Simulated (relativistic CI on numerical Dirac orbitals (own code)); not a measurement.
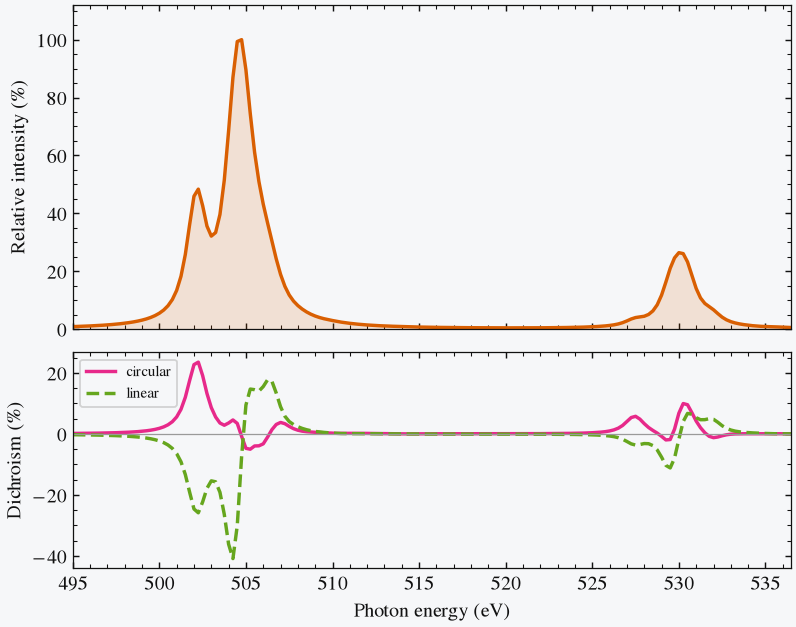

Computed core-level spectrum (absorption) of an ion of charge +4 in a field of D4h symmetry with 10Dq = 24,450, Ds = −210, Dt = −470 cm⁻¹. Multiplet model: relativistic Dirac–Coulomb–Breit theory, one configuration a step, Slater integrals scaled by 0.7, 300 K, Voigt broadening (Lorentzian 1.2 eV, Gaussian 0.4 eV full widths), computed with a radial Dirac CI code. Dichroism is for the ground state at zero temperature, magnetised by an exchange field of 10 meV on Sz (linear: z less the mean of x and y).

Which element and which edge or line is it?

Answer. M₂,₃ X-ray absorption of Rh V (Rh⁴⁺), initial configuration [Kr] 4d⁵. The main maxima lie at 502.2 eV (48), 504.6 eV (100) and 530.1 eV (26), heights in % of the largest; the centroid is at 508.9 eV. The lower edge holds 0.82 of the intensity (branching ratio, edges parted at 521 eV), and the core spin-orbit splitting of the orbitals is 25.3 eV. The ground state has S = 0.54. The circular dichroism (Δm = −1 less Δm = +1) is largest at 502.2 eV, 24 % of the isotropic maximum; its integrals over the lower and upper edge are 0.035 and 0.015 of the sum over the three polarisations. The magnetised ground state has ⟨Lz⟩ = 0.50 and ⟨Sz⟩ = −0.15.

Caveat: free-ion energies, so absolute edge positions are off by a few eV from solids.
